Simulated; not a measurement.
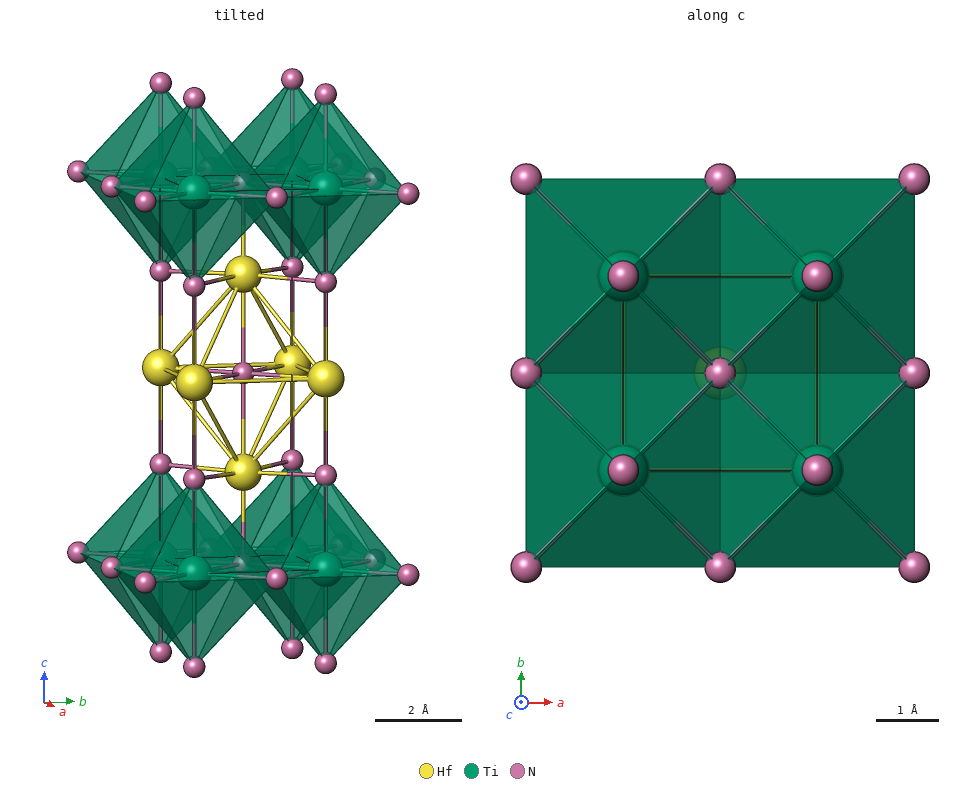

Structure drawing (polyhedral), viewed slightly off an axis and along the c axis. The lines enclose the conventional unit cell; boundary atoms appear with their images. Some atoms of the next cells are drawn as well.

Hf3TiN4, space group P4/mmm (No. 123), a = 3.176 Å, b = 3.176 Å, c = 8.978 Å, α = 90.00°, β = 90.00°, γ = 90.00°. It goes back to a structure type filled with these elements by a generator (whether the compound takes this form wasn't checked). Earlier steps of the study, as a rule a relaxation of our own, may have changed the cell and positions, so they can lie some per cent off the listed ones. The program was used for an electronic-structure calculation on it.

This one geometry was computed with an electronic-structure code (DFT, plane waves, PAW) at three levels of theory: PBE with spin-orbit coupling, PBE and r2SCAN.

Question: Which level gives the highest pressure at this volume, and what does that say about its equilibrium volume?

Answer: Highest: PBE with spin-orbit coupling (-0.3 GPa) and PBE (0.0 GPa), which points to the largest equilibrium volume. Lowest, with the smallest volume: r2SCAN (-3.8 GPa). Levels within 0.5 GPa of each other can't be told apart.

Question: How does the band gap change with the level of theory?

Answer: All levels give a metal.

Question: Collect the results in a table.

Answer:
| level | cutoff (eV) | k-mesh of the run's cell | gap (eV) | pressure (GPa) |
| --- | --- | --- | --- | --- |
| PBE with spin-orbit coupling | 420 | 12×12×4 | metal | -0.3 |
| PBE | 420 | 12×12×4 | metal | 0.0 |
| r2SCAN | 500 | 12×12×4 | metal | -3.8 |

Gaps are taken on the k-mesh, the band path or extra points of each run.

Wall times with 8 atoms in the input: PBE single point, 41 s; r2SCAN single point, 57 s; PBE single point with spin-orbit coupling, 2.3 min. They ran on 4 threads of Intel Xeon Platinum 8259CL (Skylake/Cascade Lake). Launch command: `dft run input.yaml --threads 4 --pin off --max-ram 8192MiB --backend cpu --events-out ev --progress --plain --runs-dir out`. Each time covers all that its run computed. The hosts were shared, so the times are rough. The program was a development build.
